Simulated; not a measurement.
# CH₁₁NSi₃ (SMILES N[SiH2]C[SiH2][SiH3]): what the fields show

Input

```
crystal:
  periodic: [false, false, false]
  atoms:
    - { symbol: "N", position_ang: [-0.5025, 1.8917, 2.2724] }
    - { symbol: Si, position_ang: [-0.7953, 0.7284, 1.0889] }
    - { symbol: C, position_ang: [0.6942, -0.2813, 0.8662] }
    - { symbol: Si, position_ang: [0.465, -1.5582, -0.4083] }
    - { symbol: Si, position_ang: [0.3403, -0.6809, -2.5562] }
    - { symbol: H, position_ang: [-1.4279, 2.4424, 2.4221] }
    - { symbol: H, position_ang: [0.1244, 2.6398, 1.9149] }
    - { symbol: H, position_ang: [-1.0931, 1.4869, -0.1487] }
    - { symbol: H, position_ang: [-1.9521, -0.04, 1.5812] }
    - { symbol: H, position_ang: [0.9932, -0.7663, 1.8495] }
    - { symbol: H, position_ang: [1.5732, 0.3371, 0.6149] }
    - { symbol: H, position_ang: [1.5115, -2.5603, -0.3397] }
    - { symbol: H, position_ang: [-0.9116, -2.2911, -0.1307] }
    - { symbol: H, position_ang: [1.61745, 0.07474, -2.87284] }
    - { symbol: H, position_ang: [0.21122, -1.82093, -3.48577] }
    - { symbol: H, position_ang: [-0.7864, 0.19018, -2.70413] }
basis:
  gaussian: { orbitals: "6-31G" }
hamiltonian:
  xc: pbe0
  dispersion: d4
relax:
  f_tol: 0.015
  max_steps: 40
output:
  orbitals: {}
```

Launched as:

```sh
dft run input.yaml --threads 1 --pin off --max-ram 2048MiB --backend cpu --events-out ev --progress --plain --runs-dir out
```

The fields are those of the relaxed geometry.

These are results of an electronic-structure code, RKS PBE0-D4/6-31G, not measurements.

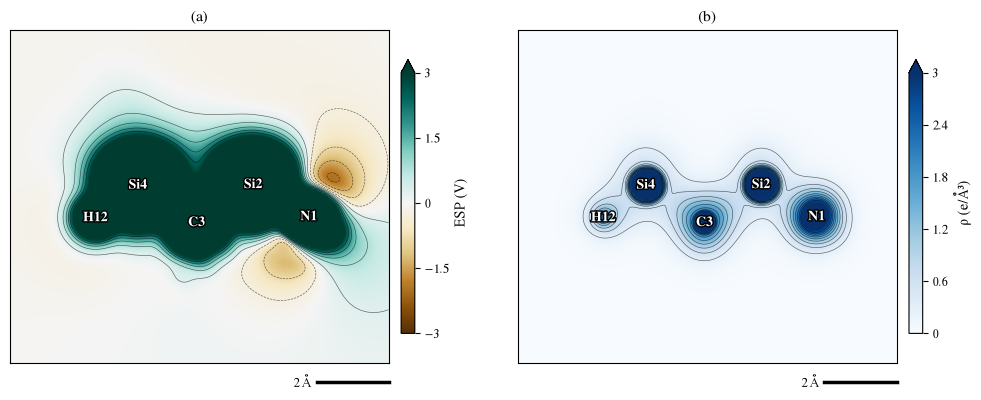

Figure 1. (a) electrostatic potential; (b) electron density on the plane of atoms Si2, C3 and Si4.

> What does the map show?

The section cuts through N, Si, C and H sites. Si–N (1.76 Å): ρ at the midpoint is about 0.88 e/Å³. C–Si (1.91 Å): ρ at the midpoint is about 0.8 e/Å³. Si–H (1.51 Å): ρ is about 0.66 e/Å³ halfway. In this plane, outside the dense part of the molecule, the potential is most negative (−2.0 V) near N1.

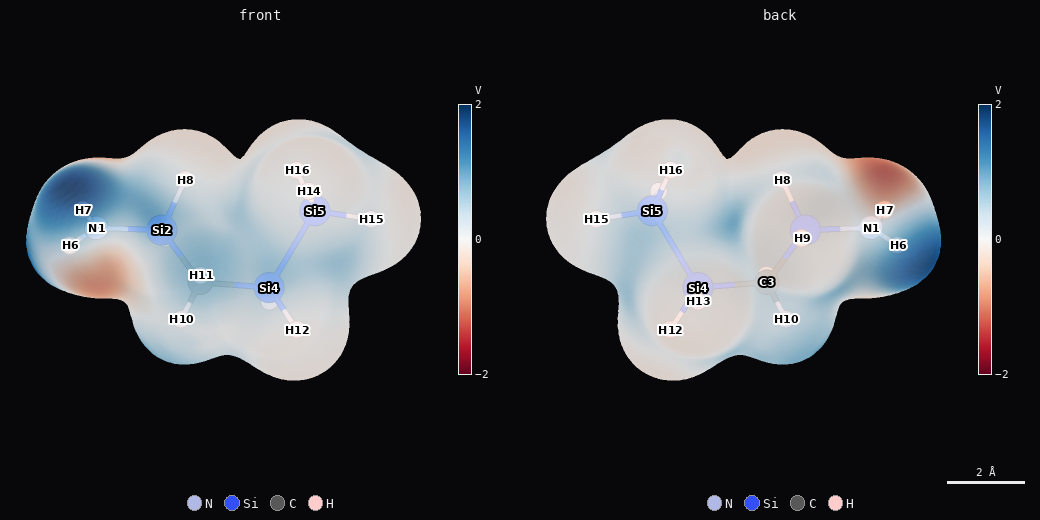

Figure 2. The molecular electrostatic potential painted on the density surface at 0.002 e/bohr³, seen from the front and from behind; red is negative and blue positive.

> Describe the electrostatic potential map.

The most negative region (about −1.1 V) lies over N1, the most positive (about +1.8 V) over H6 and H7. N1 is a likely acceptor of a hydrogen bond.

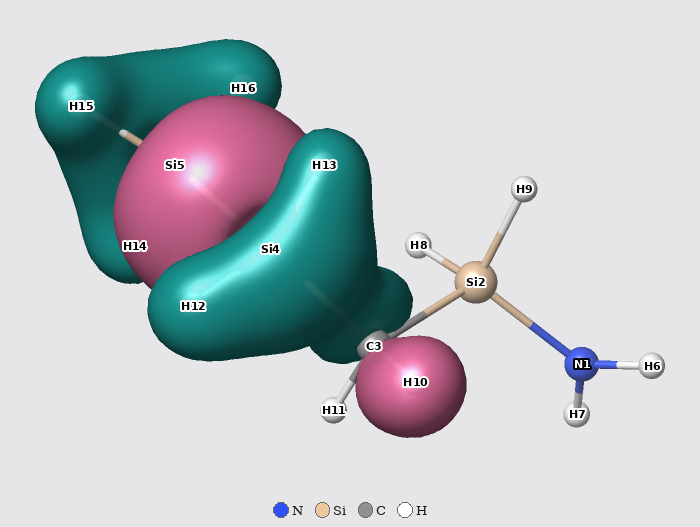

Figure 3. The HOMO−1 at ±0.1 Å⁻³ᐟ² (teal and pink are the two phases), seen at an oblique angle.

> What is the character of this orbital?

Its weight (Hirshfeld) is mainly on Si5 (about 35 %), Si4 (about 30 %) and C3 (about 5 %). Its energy is −8.08 eV.

Run time: the PBE0-D4/6-31G relaxation behind this (16 atoms in its input) needed 93 s of wall time on one thread of Arm Neoverse V2, with a peak memory of 0.2 GiB. The host was shared with other jobs. The program was a development build.
